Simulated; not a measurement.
**Molecular dynamics of Pt$_{9}$H$_{2}$Se$_{18}$S (part 1 of 5)**

- system: Pt$_{9}$H$_{2}$Se$_{18}$S (slab, 30 atoms in the cell)
- method: DFT PBEsol, scalar-relativistic, plane waves, PAW, no spin polarisation

It belongs to a series of runs on one base structure; here: dynamics from the last frame of the run before.

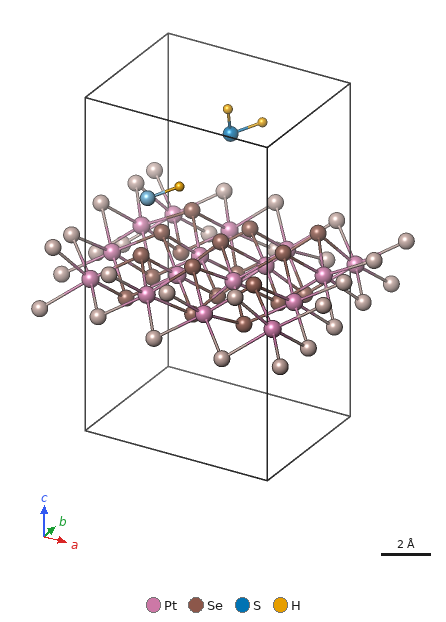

Figure 1. The starting structure (ball-and-stick view of the cell of the calculation, with the vacuum cut short, seen slightly off an axis; neighbours outside the cell are drawn fainter). An atom can appear more than once, as a periodic image. Near neighbours in the periodic cell (some may lie outside the picture): Pt has 6 Se at 2.26 to 2.78 Å; Se has 3 Pt at 2.26 to 2.78 Å; S has 2 H at 1.37 to 1.42 Å; H has 1 S at 1.37 to 1.42 Å.

Input file
```yaml
accuracy: low
crystal:
  lattice:
    - [11.25, 0.0, 0.0]
    - [-5.625, 9.742786, 0.0]
    - [0.0, 0.0, 13.9]
  atoms:
    - { symbol: Pt, position: [0.0195664, 0.02117825, 0.15731781] }
    - { symbol: Se, position: [0.24452006, 0.13773466, 0.24144056] }
    - { symbol: Se, position: [0.11598876, 0.2394305, 0.06985508] }
    - { symbol: Pt, position: [-0.00679109, 0.33852513, 0.17321107] }
    - { symbol: Se, position: [0.21854138, 0.44241103, 0.24801839] }
    - { symbol: Se, position: [0.11517665, 0.5550958, 0.0721916] }
    - { symbol: Pt, position: [0.00509316, 0.66810576, 0.19154802] }
    - { symbol: Se, position: [0.2373209, 0.76583654, 0.25432606] }
    - { symbol: Se, position: [0.12161791, 0.8880918, 0.08312499] }
    - { symbol: Pt, position: [0.33842495, -0.00176098, 0.16244799] }
    - { symbol: Se, position: [0.54468358, 0.09835639, 0.26029353] }
    - { symbol: Se, position: [0.48100289, 0.23954786, 0.07673734] }
    - { symbol: Pt, position: [0.35267239, 0.33651474, 0.15827792] }
    - { symbol: Se, position: [0.54335027, 0.43941129, 0.26943251] }
    - { symbol: Se, position: [0.47190089, 0.55880343, 0.06825711] }
    - { symbol: Pt, position: [0.33125328, 0.6565705, 0.15043594] }
    - { symbol: Se, position: [0.54991021, 0.77865382, 0.24354765] }
    - { symbol: Se, position: [0.43329412, 0.87640461, 0.06673034] }
    - { symbol: Pt, position: [0.65877726, -0.01448218, 0.15456714] }
    - { symbol: Se, position: [0.87817336, 0.10378987, 0.25511049] }
    - { symbol: Se, position: [0.77266248, 0.21621559, 0.09528363] }
    - { symbol: Pt, position: [0.66523864, 0.32662447, 0.18975005] }
    - { symbol: Se, position: [0.88180631, 0.45089771, 0.2847666] }
    - { symbol: Se, position: [0.80178792, 0.57251032, 0.09533608] }
    - { symbol: Pt, position: [0.68002998, 0.68165809, 0.16890538] }
    - { symbol: Se, position: [0.90366954, 0.82348749, 0.27564243] }
    - { symbol: Se, position: [0.80375803, 0.88291878, 0.05992551] }
    - { symbol: S, position: [0.40207622, 0.86990534, 0.49502756] }
    - { symbol: H, position: [0.52161037, 0.99076706, 0.52530162] }
    - { symbol: H, position: [0.41012608, 0.81913817, 0.58268879] }
basis:
  ecutwfc: 420.0
kpoints:
  mp_grid: { grid: [1, 1, 1] }
hamiltonian:
  xc: pbesol
scf:
  occupations: { method: fermi_dirac, width: 0.05 }
  lower_state_search: "off"
md:
  timestep: 0.5
  n_steps: 300
  ensemble: nvt_langevin
  temperature: 1800.0
  initial_velocities: maxwell_boltzmann
  seed: 570700
  friction: 0.01
```

Machine: 4 threads of Intel Xeon (Sapphire Rapids), 16 GiB of memory available, shared host.

Run as:
```bash
dft run input.yaml --threads 4 --pin off --max-ram 10240MiB --backend cpu --events-out ev --progress --plain --runs-dir out
```

Output
```
Warning: md: disabling space-group detection — thermal motion breaks the input geometry's symmetry, so no spatial operation reduces the k-mesh or symmetrises the density; time reversal is kept, so that k and −k are solved as one point where they differ and the mesh holds both, and exact exchange and, on two spinor components, a DFT+U term hold to it where the run has them: on two components no moment then forms, and a state that bears one, which a typed moment (crystal.atoms[].spin; refused beside efield: under a hybrid functional) reaches, can lie lower, under hf by electronvolts; crystal.symmetry.detect: false (a key that needs symmetry detection or time reversal refuses this as the deck is read) with time_reversal: false beside it drops time reversal too
Engine: dft, x86_64-unknown-linux-gnu
Pseudopotentials: kind: paw
Pseudopotential: Pt, paw, valence charge 18, recommended cutoff 420 eV (normal), Pt.paw
Pseudopotential: Se, paw, valence charge 16, recommended cutoff 420 eV (normal), Se.paw
Pseudopotential: S, paw, valence charge 6, recommended cutoff 420 eV (normal), S.paw
Pseudopotential: H, paw, valence charge 1, recommended cutoff 420 eV (normal), H.paw
Functional definition: PBEsol
  exchange = pbesol_x
  correlation = pbesol_c
Crystal: 30 atoms, lattice volume = 1523.528 Å³
Basis set: ecut = 420 eV, 29705 PW (Γ), exchange–correlation on 160×160×192 points (8 copies of the dense FFT grid, shifted against one another)
Bands: 275, of which v1, the nominal top of the filled ones, is band 229 counted from 1 (228 counted from 0)
Symmetry: 1 space group operations
k-points: 1
Non-local potential: Pt, projectors of the file, l = 0: 3, l = 1: 2, l = 2: 2, l = 3: 1
Non-local potential: Se, projectors of the file, l = 0: 2, l = 1: 2, l = 2: 3, l = 3: 1
Non-local potential: S, projectors of the file, l = 0: 2, l = 1: 2, l = 2: 2
Non-local potential: H, projectors of the file, l = 0: 2, l = 1: 1
PAW form: soft (Blöchl's): semilocal exchange-correlation on the pseudo side does not see the compensation charge
PAW frozen core: Pt, regenerated for the run's functional, and the local potential with it (the file was generated under x = pbe(κ = 0.804, μ = 0.2195149727645171), c = pbe(β = 0.06672455060314922))
PAW frozen core: Se, regenerated for the run's functional, and the local potential with it (the file was generated under x = pbe(κ = 0.804, μ = 0.2195149727645171), c = pbe(β = 0.06672455060314922))
PAW frozen core: S, regenerated for the run's functional, and the local potential with it (the file was generated under x = pbe(κ = 0.804, μ = 0.2195149727645171), c = pbe(β = 0.06672455060314922))
PAW one-centre angular grid: Pt, 590 points (default); XC on 64 Gauss nodes
PAW one-centre angular grid: Se, 590 points (default); XC on 64 Gauss nodes
PAW one-centre angular grid: S, 110 points (default); XC on 64 Gauss nodes
PAW one-centre angular grid: H, 110 points (default); XC on 64 Gauss nodes
Initial density: superposition of atomic densities (neutral atoms: chi_scale 0, normalization atom), corrected by the library's trained network
Initial wavefunctions: pseudopotential atomic-orbital guess
Functional: x = pbesol(κ = 0.804, μ = 0.12345679012345678), c = pbesol(β = 0.046)
SCF iter   1: F=—  HF=-210013.769252 eV  |F-HF|=—  |Δ(HF+E_count)|=         —  Δρ=3.85e-3  dr2=3.00e-1  ethr=1.77e-3  ⟨swp⟩=7.0  Hψ=982  notcnv=0  defer=20
preconditioner: auto → Resta (q_TF=auto, 2.233 Å⁻¹)  ε∞=3.2  [insulator: Δε(μ)=1.051 eV  Ē_g=9.266 eV  σ=0.050 eV  W_gap=1.00  n_scr=284 (ndim 8)  ℏωp=13.7 eV  f_vac=0.577  D(μ)=0.00/eV (n_scr^D=0)  ε∞_Penn≈3.2  vacuum switching on, ρ_ref=6.2e-3 e/Å³]
SCF iter   2: F=—  HF=-210013.712189 eV  |F-HF|=—  |Δ(HF+E_count)|=   5.71e-2  Δρ=2.12e-3  dr2=1.31e-1  ethr=6.56e-5  ⟨swp⟩=2.0  Hψ=438  notcnv=0  defer=28
SCF iter   3: F=—  HF=-210013.705698 eV  |F-HF|=—  |Δ(HF+E_count)|=   6.49e-3  Δρ=1.36e-3  dr2=7.91e-2  ethr=2.85e-5  ⟨swp⟩=2.0  Hψ=340  notcnv=0  defer=28
SCF iter   4: F=—  HF=-210013.698510 eV  |F-HF|=—  |Δ(HF+E_count)|=   7.19e-3  Δρ=3.53e-4  dr2=4.20e-3  ethr=1.73e-5  ⟨swp⟩=2.0  Hψ=293  notcnv=0  defer=28
SCF iter   5: F=—  HF=-210013.699654 eV  |F-HF|=—  |Δ(HF+E_count)|=   1.14e-3  Δρ=1.98e-4  dr2=1.51e-3  ethr=9.16e-7  ⟨swp⟩=2.0  Hψ=336  notcnv=0  defer=28
SCF iter   6: F=—  HF=-210013.700132 eV  |F-HF|=—  |Δ(HF+E_count)|=   4.78e-4  Δρ=1.05e-4  dr2=3.77e-4  ethr=3.29e-7  ⟨swp⟩=2.0  Hψ=326  notcnv=0  defer=28
SCF iter   7: F=—  HF=-210013.700292 eV  |F-HF|=—  |Δ(HF+E_count)|=   1.61e-4  Δρ=6.09e-5  dr2=1.57e-4  ethr=8.24e-8  ⟨swp⟩=2.0  Hψ=337  notcnv=0  defer=28
SCF iter   8: F=—  HF=-210013.700304 eV  |F-HF|=—  |Δ(HF+E_count)|=   1.15e-5  Δρ=2.60e-5  dr2=2.35e-5  ethr=3.43e-8  ⟨swp⟩=2.0  Hψ=304  notcnv=0  defer=28
SCF iter   9: F=—  HF=-210013.701752 eV  |F-HF|=—  |Δ(HF+E_count)|=   1.45e-3  Δρ=1.39e-5  dr2=6.47e-6  ethr=5.14e-9  ⟨swp⟩=2.0  Hψ=306  notcnv=0  defer=28
SCF iter  10: F=—  HF=-210013.701754 eV  |F-HF|=—  |Δ(HF+E_count)|=   1.76e-6  Δρ=5.80e-6  dr2=5.91e-7  ethr=1.41e-9  ⟨swp⟩=2.0  Hψ=336  notcnv=0  defer=28
SCF iter  11: F=—  HF=-210013.701755 eV  |F-HF|=—  |Δ(HF+E_count)|=   5.67e-7  Δρ=3.02e-6  dr2=2.32e-7  ethr=1.29e-10  ⟨swp⟩=2.0  Hψ=440  notcnv=0  defer=28
SCF iter  12: F=—  HF=-210013.701755 eV  |F-HF|=—  |Δ(HF+E_count)|=   8.46e-8  Δρ=1.57e-6  dr2=7.43e-8  ethr=5.06e-11  ⟨swp⟩=2.0  Hψ=331  notcnv=0  defer=28
SCF iter  13: F=-210013.701755 eV  HF=-210013.701755 eV  |F-HF|=6.23e-9  |Δ(HF+E_count)|=   1.46e-8  Δρ=7.86e-7  dr2=1.70e-8  ethr=6.55e-12  ⟨swp⟩=4.0  Hψ=785  notcnv=0
SCF 1 converged in 13 iterations: F = -210013.701755 eV  dr2 = 1.70e-8
  greatest PAW one-centre occupation: 1.000 electrons in one spin orbital (limit 2), on the Pt atom at site 12 (counted from 0), in its partial waves of l = 0
md step     0: t =     0.00 fs  T =  1740.0 K  F+E_penalty+E_count = -210013.70175487 eV  E_kin = 6.747372 eV  (13 SCF iters)
Initial density: handed on by an earlier stage of this run
Initial wavefunctions: those handed on with the density
iter 1 solved again at ethr=1.11e-6 eV; its pass at ethr=3.10e-3 eV (dr2=5.08e-3 eV) is discarded
SCF iter   1: F=—  HF=-210013.707339 eV  |F-HF|=—  |Δ(HF+E_count)|=         —  Δρ=7.59e-4  dr2=4.75e-3  ethr=1.11e-6  ⟨swp⟩=6.0  Hψ=1271  notcnv=0  defer=1
preconditioner: auto → Resta (q_TF=auto, 2.233 Å⁻¹)  ε∞=3.2  [insulator: Δε(μ)=0.970 eV  Ē_g=9.233 eV  σ=0.050 eV  W_gap=1.00  n_scr=284 (ndim 8)  ℏωp=13.7 eV  f_vac=0.577  D(μ)=0.01/eV (n_scr^D=0)  ε∞_Penn≈3.2  vacuum switching on, ρ_ref=6.2e-3 e/Å³]
SCF iter   2: F=—  HF=-210013.706503 eV  |F-HF|=—  |Δ(HF+E_count)|=   8.37e-4  Δρ=3.82e-4  dr2=1.19e-3  ethr=1.04e-6  ⟨swp⟩=3.0  Hψ=407  notcnv=0
SCF iter   3: F=—  HF=-210013.706625 eV  |F-HF|=—  |Δ(HF+E_count)|=   1.23e-4  Δρ=1.98e-4  dr2=2.96e-3  ethr=2.60e-7  ⟨swp⟩=3.0  Hψ=345  notcnv=0  recentre
SCF iter   4: F=—  HF=-210013.706325 eV  |F-HF|=—  |Δ(HF+E_count)|=   3.01e-4  Δρ=3.71e-5  dr2=4.99e-5  ethr=2.60e-7  ⟨swp⟩=2.0  Hψ=332  notcnv=0
SCF iter   5: F=—  HF=-210013.706329 eV  |F-HF|=—  |Δ(HF+E_count)|=   4.43e-6  Δρ=1.78e-5  dr2=1.38e-5  ethr=1.09e-8  ⟨swp⟩=2.0  Hψ=427  notcnv=0
SCF iter   6: F=—  HF=-210013.707707 eV  |F-HF|=—  |Δ(HF+E_count)|=   1.38e-3  Δρ=7.81e-6  dr2=1.19e-6  ethr=3.01e-9  ⟨swp⟩=2.0  Hψ=315  notcnv=0
SCF iter   7: F=—  HF=-210013.707708 eV  |F-HF|=—  |Δ(HF+E_count)|=   1.41e-6  Δρ=4.78e-6  dr2=7.65e-7  ethr=2.61e-10  ⟨swp⟩=2.0  Hψ=466  notcnv=0
SCF iter   8: F=—  HF=-210013.707708 eV  |F-HF|=—  |Δ(HF+E_count)|=   9.26e-8  Δρ=1.34e-6  dr2=5.62e-8  ethr=1.67e-10  ⟨swp⟩=2.0  Hψ=343  notcnv=0
[...]
md step     1: t =     0.50 fs  T =  1795.9 K  F+E_penalty+E_count = -210013.70770823 eV  E_kin = 6.964016 eV  (9 SCF iters)
[... from here on the SCF iterations and repeated set-up lines of each step are left out, up to the last step ...]
md step     2: t =     1.00 fs  T =  1804.6 K  F+E_penalty+E_count = -210013.67787577 eV  E_kin = 6.997727 eV  (9 SCF iters)
md step     3: t =     1.50 fs  T =  1808.3 K  F+E_penalty+E_count = -210013.61611707 eV  E_kin = 7.012341 eV  (9 SCF iters)
md step     4: t =     2.00 fs  T =  1757.0 K  F+E_penalty+E_count = -210013.53120992 eV  E_kin = 6.813408 eV  (9 SCF iters)
md step     5: t =     2.50 fs  T =  1743.7 K  F+E_penalty+E_count = -210013.43626805 eV  E_kin = 6.761560 eV  (5 SCF iters)
md step     6: t =     3.00 fs  T =  1631.3 K  F+E_penalty+E_count = -210013.34378121 eV  E_kin = 6.325954 eV  (6 SCF iters)
md step     7: t =     3.50 fs  T =  1641.4 K  F+E_penalty+E_count = -210013.28082249 eV  E_kin = 6.364892 eV  (6 SCF iters)
md step     8: t =     4.00 fs  T =  1634.5 K  F+E_penalty+E_count = -210013.26913168 eV  E_kin = 6.338110 eV  (6 SCF iters)
md step     9: t =     4.50 fs  T =  1550.9 K  F+E_penalty+E_count = -210013.29631514 eV  E_kin = 6.014233 eV  (6 SCF iters)
md step    10: t =     5.00 fs  T =  1619.2 K  F+E_penalty+E_count = -210013.34668073 eV  E_kin = 6.279116 eV  (9 SCF iters)
md step    11: t =     5.50 fs  T =  1635.2 K  F+E_penalty+E_count = -210013.40295817 eV  E_kin = 6.340813 eV  (5 SCF iters)
md step    12: t =     6.00 fs  T =  1671.5 K  F+E_penalty+E_count = -210013.44346470 eV  E_kin = 6.481560 eV  (5 SCF iters)
md step    13: t =     6.50 fs  T =  1712.3 K  F+E_penalty+E_count = -210013.46040038 eV  E_kin = 6.639763 eV  (6 SCF iters)
md step    14: t =     7.00 fs  T =  1770.4 K  F+E_penalty+E_count = -210013.44786416 eV  E_kin = 6.865316 eV  (6 SCF iters)
md step    15: t =     7.50 fs  T =  1799.8 K  F+E_penalty+E_count = -210013.40098545 eV  E_kin = 6.979386 eV  (6 SCF iters)
md step    16: t =     8.00 fs  T =  1697.5 K  F+E_penalty+E_count = -210013.32647711 eV  E_kin = 6.582586 eV  (6 SCF iters)
md step    17: t =     8.50 fs  T =  1689.6 K  F+E_penalty+E_count = -210013.24185124 eV  E_kin = 6.551939 eV  (6 SCF iters)
md step    18: t =     9.00 fs  T =  1702.9 K  F+E_penalty+E_count = -210013.15827980 eV  E_kin = 6.603589 eV  (5 SCF iters)
md step    19: t =     9.50 fs  T =  1715.8 K  F+E_penalty+E_count = -210013.08318313 eV  E_kin = 6.653472 eV  (6 SCF iters)
md step    20: t =    10.00 fs  T =  1686.1 K  F+E_penalty+E_count = -210013.02970886 eV  E_kin = 6.538244 eV  (9 SCF iters)
md step    21: t =    10.50 fs  T =  1696.3 K  F+E_penalty+E_count = -210012.99860970 eV  E_kin = 6.577822 eV  (6 SCF iters)
md step    22: t =    11.00 fs  T =  1694.2 K  F+E_penalty+E_count = -210012.97865491 eV  E_kin = 6.569762 eV  (6 SCF iters)
md step    23: t =    11.50 fs  T =  1695.1 K  F+E_penalty+E_count = -210012.96192354 eV  E_kin = 6.573065 eV  (6 SCF iters)
md step    24: t =    12.00 fs  T =  1728.1 K  F+E_penalty+E_count = -210012.94798992 eV  E_kin = 6.701180 eV  (6 SCF iters)
md step    25: t =    12.50 fs  T =  1704.4 K  F+E_penalty+E_count = -210012.93626201 eV  E_kin = 6.609156 eV  (6 SCF iters)
md step    26: t =    13.00 fs  T =  1668.5 K  F+E_penalty+E_count = -210012.91828020 eV  E_kin = 6.470012 eV  (5 SCF iters)
md step    27: t =    13.50 fs  T =  1748.0 K  F+E_penalty+E_count = -210012.89173527 eV  E_kin = 6.778403 eV  (6 SCF iters)
md step    28: t =    14.00 fs  T =  1733.0 K  F+E_penalty+E_count = -210012.85217108 eV  E_kin = 6.720381 eV  (6 SCF iters)
md step    29: t =    14.50 fs  T =  1712.0 K  F+E_penalty+E_count = -210012.79253207 eV  E_kin = 6.638612 eV  (6 SCF iters)
md step    30: t =    15.00 fs  T =  1729.9 K  F+E_penalty+E_count = -210012.71631755 eV  E_kin = 6.708239 eV  (9 SCF iters)
md step    31: t =    15.50 fs  T =  1725.0 K  F+E_penalty+E_count = -210012.62532441 eV  E_kin = 6.689059 eV  (5 SCF iters)
md step    32: t =    16.00 fs  T =  1647.1 K  F+E_penalty+E_count = -210012.51838594 eV  E_kin = 6.387249 eV  (7 SCF iters)
md step    33: t =    16.50 fs  T =  1570.7 K  F+E_penalty+E_count = -210012.39898393 eV  E_kin = 6.090943 eV  (6 SCF iters)
md step    34: t =    17.00 fs  T =  1548.0 K  F+E_penalty+E_count = -210012.28087368 eV  E_kin = 6.002829 eV  (6 SCF iters)
md step    35: t =    17.50 fs  T =  1515.5 K  F+E_penalty+E_count = -210012.18804265 eV  E_kin = 5.876622 eV  (6 SCF iters)
md step    36: t =    18.00 fs  T =  1515.7 K  F+E_penalty+E_count = -210012.13333999 eV  E_kin = 5.877678 eV  (6 SCF iters)
md step    37: t =    18.50 fs  T =  1524.6 K  F+E_penalty+E_count = -210012.10597500 eV  E_kin = 5.911914 eV  (6 SCF iters)
md step    38: t =    19.00 fs  T =  1589.1 K  F+E_penalty+E_count = -210012.08211088 eV  E_kin = 6.162136 eV  (6 SCF iters)
md step    39: t =    19.50 fs  T =  1553.7 K  F+E_penalty+E_count = -210012.04356054 eV  E_kin = 6.024807 eV  (6 SCF iters)
md step    40: t =    20.00 fs  T =  1584.7 K  F+E_penalty+E_count = -210011.98447765 eV  E_kin = 6.145168 eV  (9 SCF iters)
md step    41: t =    20.50 fs  T =  1640.4 K  F+E_penalty+E_count = -210011.90379491 eV  E_kin = 6.361109 eV  (5 SCF iters)
md step    42: t =    21.00 fs  T =  1680.2 K  F+E_penalty+E_count = -210011.80136226 eV  E_kin = 6.515605 eV  (6 SCF iters)
md step    43: t =    21.50 fs  T =  1717.0 K  F+E_penalty+E_count = -210011.68701828 eV  E_kin = 6.658121 eV  (6 SCF iters)
md step    44: t =    22.00 fs  T =  1689.2 K  F+E_penalty+E_count = -210011.57416266 eV  E_kin = 6.550284 eV  (6 SCF iters)
md step    45: t =    22.50 fs  T =  1641.2 K  F+E_penalty+E_count = -210011.47995340 eV  E_kin = 6.364218 eV  (6 SCF iters)
md step    46: t =    23.00 fs  T =  1640.8 K  F+E_penalty+E_count = -210011.40478305 eV  E_kin = 6.362677 eV  (6 SCF iters)
md step    47: t =    23.50 fs  T =  1634.3 K  F+E_penalty+E_count = -210011.33698217 eV  E_kin = 6.337514 eV  (6 SCF iters)
md step    48: t =    24.00 fs  T =  1606.7 K  F+E_penalty+E_count = -210011.27675131 eV  E_kin = 6.230584 eV  (6 SCF iters)
md step    49: t =    24.50 fs  T =  1641.4 K  F+E_penalty+E_count = -210011.21667184 eV  E_kin = 6.365175 eV  (6 SCF iters)
md step    50: t =    25.00 fs  T =  1647.1 K  F+E_penalty+E_count = -210011.14578939 eV  E_kin = 6.387192 eV  (9 SCF iters)
md step    51: t =    25.50 fs  T =  1581.2 K  F+E_penalty+E_count = -210011.06457066 eV  E_kin = 6.131554 eV  (6 SCF iters)
md step    52: t =    26.00 fs  T =  1522.4 K  F+E_penalty+E_count = -210010.97845924 eV  E_kin = 5.903723 eV  (6 SCF iters)
md step    53: t =    26.50 fs  T =  1463.3 K  F+E_penalty+E_count = -210010.89316997 eV  E_kin = 5.674422 eV  (6 SCF iters)
md step    54: t =    27.00 fs  T =  1455.4 K  F+E_penalty+E_count = -210010.81211946 eV  E_kin = 5.643894 eV  (6 SCF iters)
md step    55: t =    27.50 fs  T =  1428.7 K  F+E_penalty+E_count = -210010.73532801 eV  E_kin = 5.540184 eV  (6 SCF iters)
md step    56: t =    28.00 fs  T =  1375.8 K  F+E_penalty+E_count = -210010.66297831 eV  E_kin = 5.335006 eV  (5 SCF iters)
md step    57: t =    28.50 fs  T =  1373.8 K  F+E_penalty+E_count = -210010.59322483 eV  E_kin = 5.327227 eV  (5 SCF iters)
md step    58: t =    29.00 fs  T =  1378.2 K  F+E_penalty+E_count = -210010.52298552 eV  E_kin = 5.344518 eV  (5 SCF iters)
md step    59: t =    29.50 fs  T =  1387.4 K  F+E_penalty+E_count = -210010.45842948 eV  E_kin = 5.380083 eV  (6 SCF iters)
md step    60: t =    30.00 fs  T =  1361.8 K  F+E_penalty+E_count = -210010.40653433 eV  E_kin = 5.280615 eV  (10 SCF iters)
md step    61: t =    30.50 fs  T =  1373.5 K  F+E_penalty+E_count = -210010.38068349 eV  E_kin = 5.326330 eV  (6 SCF iters)
md step    62: t =    31.00 fs  T =  1406.9 K  F+E_penalty+E_count = -210010.39079302 eV  E_kin = 5.455764 eV  (6 SCF iters)
md step    63: t =    31.50 fs  T =  1404.6 K  F+E_penalty+E_count = -210010.41867087 eV  E_kin = 5.446913 eV  (6 SCF iters)
md step    64: t =    32.00 fs  T =  1424.3 K  F+E_penalty+E_count = -210010.44552903 eV  E_kin = 5.523332 eV  (6 SCF iters)
md step    65: t =    32.50 fs  T =  1460.7 K  F+E_penalty+E_count = -210010.45500811 eV  E_kin = 5.664379 eV  (6 SCF iters)
md step    66: t =    33.00 fs  T =  1453.6 K  F+E_penalty+E_count = -210010.43610617 eV  E_kin = 5.636818 eV  (6 SCF iters)
md step    67: t =    33.50 fs  T =  1470.6 K  F+E_penalty+E_count = -210010.39416745 eV  E_kin = 5.702811 eV  (6 SCF iters)
md step    68: t =    34.00 fs  T =  1514.0 K  F+E_penalty+E_count = -210010.34364412 eV  E_kin = 5.871150 eV  (6 SCF iters)
md step    69: t =    34.50 fs  T =  1471.8 K  F+E_penalty+E_count = -210010.29888439 eV  E_kin = 5.707291 eV  (6 SCF iters)
md step    70: t =    35.00 fs  T =  1493.9 K  F+E_penalty+E_count = -210010.27554652 eV  E_kin = 5.793105 eV  (10 SCF iters)
md step    71: t =    35.50 fs  T =  1505.0 K  F+E_penalty+E_count = -210010.27834106 eV  E_kin = 5.836089 eV  (6 SCF iters)
automatic band count: iteration 1 solves 266 bands in place of 275: the levels show a gap, and the empty bands left out lie too high to hold charge; the band table lists the bands solved (type scf.n_extra_bands for more)
pr
[...]
SCF 301 converged in 9 iterations: F = -210012.253889 eV  dr2 = 2.37e-8
md step   300: t =   150.00 fs  T =  1652.6 K  F+E_penalty+E_count = -210012.25388860 eV  E_kin = 6.408588 eV  (9 SCF iters)
```

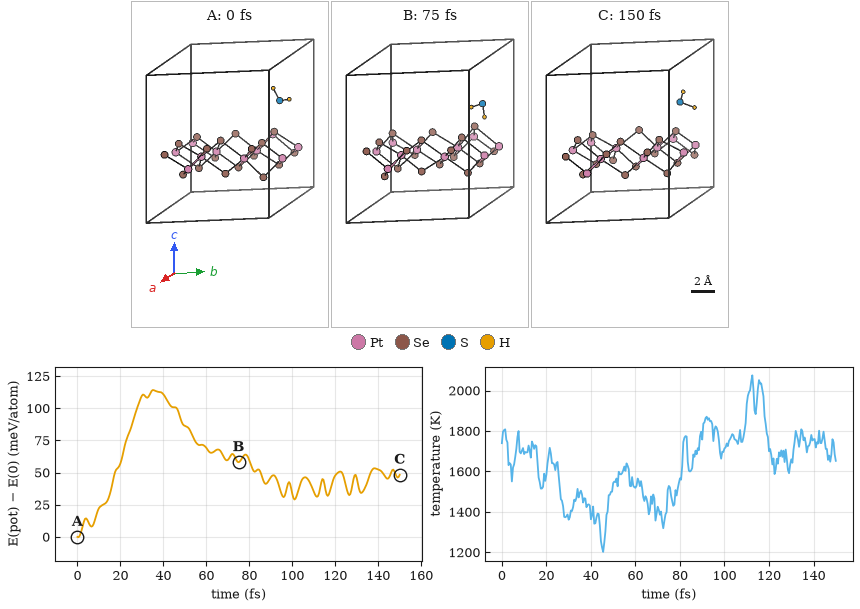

Figure 2. Frames of the molecular dynamics (ball-and-stick, simulation cell, with the vacuum cut short, seen slightly off an axis) above the curves, on which the letters mark them. The trajectory kept here has 301 frames over 150 fs. The temperature starts at 1740 K, ranges from 1203 to 2075 K and averages 1742 K over the second half. The potential energy ends 48.3 meV/atom above its first value. With the common drift removed, the root-mean-square displacement is 0.74 Å, and H30 has moved furthest (2.67 Å).

The PBEsol dynamics run behind this (30 atoms in its input) needed 21 min (wall time) on 4 threads of Intel Xeon Platinum 8488C (Sapphire Rapids). The machine was shared with other jobs. The program was a development build.
